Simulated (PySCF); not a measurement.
**H11NOSi4: density, localisation and related maps**

```yaml
atoms:
  - { symbol: O, position_ang: [-1.7727, -2.3196, 0.2872] }
  - { symbol: Si, position_ang: [-0.9659, -1.0197, -0.3149] }
  - { symbol: Si, position_ang: [-2.3536, 0.8402, -0.3733] }
  - { symbol: Si, position_ang: [0.8685, -1.0512, 1.0704] }
  - { symbol: N, position_ang: [1.6957, 0.4667, 0.8398] }
  - { symbol: Si, position_ang: [2.2142, 1.2494, -0.6101] }
  - { symbol: H, position_ang: [-2.5894, -2.6399, -0.0851] }
  - { symbol: H, position_ang: [-0.6368, -1.3714, -1.7212] }
  - { symbol: H, position_ang: [-3.4769, 0.7315, -1.3218] }
  - { symbol: H, position_ang: [-1.6288, 2.0565, -0.7489] }
  - { symbol: H, position_ang: [-3.0047, 1.1254, 0.9134] }
  - { symbol: H, position_ang: [1.8182, -2.1680, 0.8744] }
  - { symbol: H, position_ang: [0.5716, -1.0552, 2.5140] }
  - { symbol: H, position_ang: [2.2240, 0.7527, 1.6481] }
  - { symbol: H, position_ang: [1.0915, 1.1788, -1.5451] }
  - { symbol: H, position_ang: [2.5418, 2.6250, -0.2325] }
  - { symbol: H, position_ang: [3.3964, 0.6109, -1.2042] }
```

Geometry: GFN2-xTB.

Method: B3LYP/def2-SVPD, SCF density, gas phase (PySCF 2.14.0).

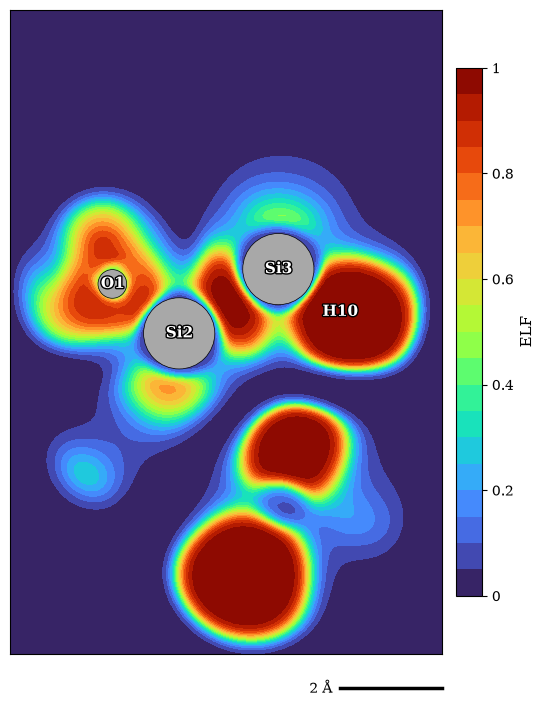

Figure 1. Electron localisation function on the plane of atoms Si2, Si3 and H10. Grey discs cover the atomic cores.

Q: Describe what can be read from this map.

A:
- The section cuts through O, Si and H sites.
- Si–O (1.64 Å): the ELF peaks at about 0.85 between the atoms; a shared but strongly polarised pair.
- Si–Si (2.32 Å): the ELF peaks at about 1 between the atoms (localised, covalent bonding).
- Si–H (1.46 Å): the ELF climbs to about 1 towards the hydrogen, as it does in any bond to H.
- The ELF also peaks beside O1, away from the bonds: lone-pair regions.

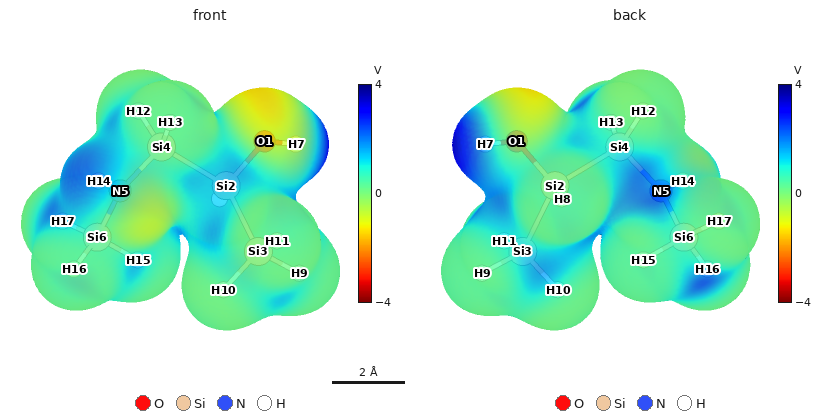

Figure 2. The molecular electrostatic potential painted on the density surface at 0.004 e/bohr³, seen from the front and from behind; red is negative and blue positive.

Q: Which sites attract a positive test charge, and which a negative one?

A: A positive charge is drawn to the negative regions and a negative charge to the positive ones. The most negative region (about −1.3 V) lies over O1, the most positive (about +3.3 V) over H7. O1 is a likely acceptor of a hydrogen bond.

Q: What dipole moment does the calculation give?

A: Its dipole moment is 0.32 D.

Cost: the TDDFT B3LYP/def2-SVPD run behind this (17 atoms in its input) took 91 s of wall time on one thread of Arm Neoverse N1, with a peak memory of 0.93 GiB. The host was shared with other jobs, which can slow a run.
